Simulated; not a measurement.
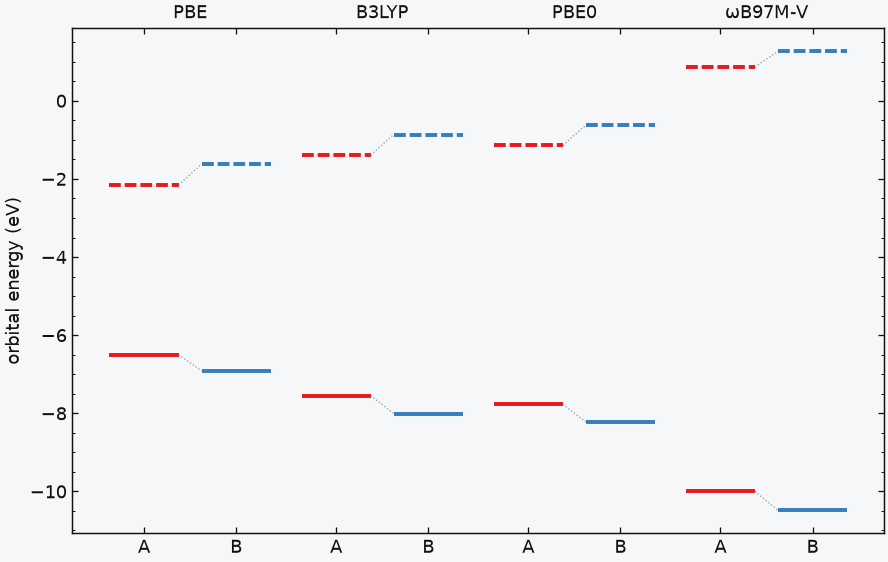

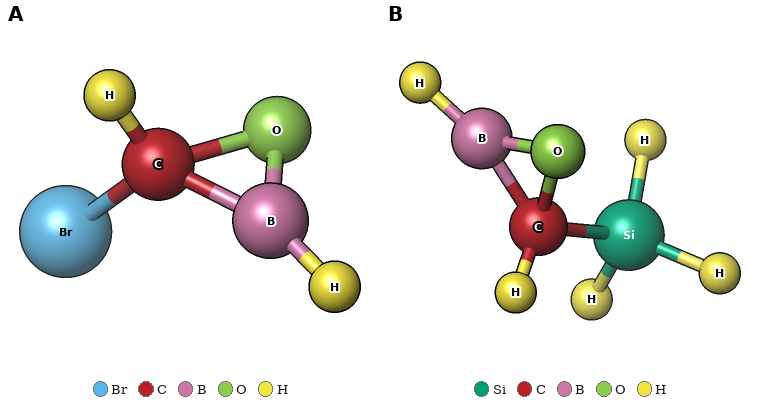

One change: A, CH₂BBrO (SMILES Br[C@H]1BO1), becomes B, CH₅BOSi (SMILES [SiH3][C@@H]1BO1). Br on C is replaced by SiH₃. HOMO (solid) and LUMO (dashed) computed in def2-TZVPP at PBE0-D4/def2-TZVP geometries, both minima by their frequencies, gas phase. Empty levels above zero depend strongly on the basis.

### What does the change do to HOMO and LUMO?

PBE: the HOMO falls by 0.41 eV, the LUMO rises by 0.53 eV, and the separation goes from 4.34 to 5.29 eV. B3LYP: the HOMO falls by 0.46 eV, the LUMO rises by 0.52 eV, and the separation goes from 6.16 to 7.14 eV. PBE0: the HOMO falls by 0.45 eV, the LUMO rises by 0.52 eV, and the separation goes from 6.63 to 7.60 eV. ωB97M-V: the HOMO falls by 0.49 eV, the LUMO rises by 0.40 eV, and the separation goes from 10.86 to 11.76 eV.

### Do the functionals agree on the effect?

They agree on the direction for both levels; the HOMO shift lies between −0.49 and −0.41 eV and the LUMO shift between 0.40 and 0.53 eV, while the separations themselves differ by up to 6.5 eV between functionals.
